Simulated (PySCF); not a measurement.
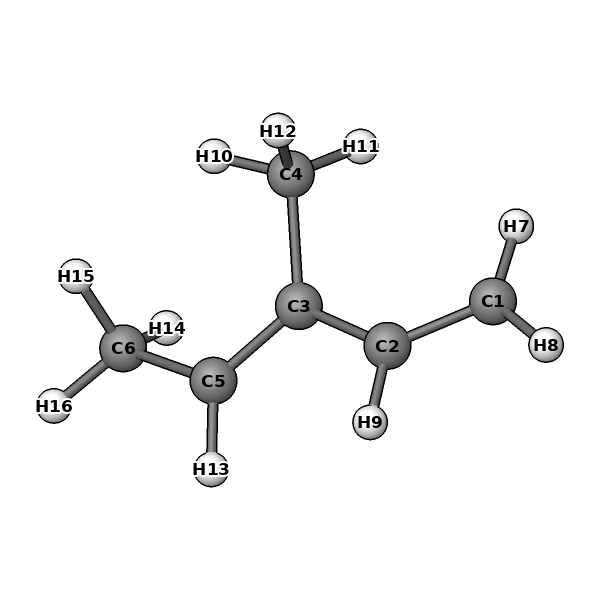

The questions are on isotropic NMR shieldings of the C atoms. Geometry: a frame of a GFN2-xTB molecular-dynamics simulation, not a minimum. Method: GIAO PBE0/pcSseg-1 NMR shielding, non-relativistic, gas phase (PySCF 2.14.0).

Give the isotropic NMR shieldings of the C atoms atom by atom.

```tsv
atom	σ (ppm)
C1	63.0
C2	29.9
C3	35.8
C4	164.9
C5	50.8
C6	168.0
```

Timing: the PBE0/pcSseg-1 NMR shielding run behind this (16 atoms in its input) took 34 s (wall time) on one thread (processor not recorded).
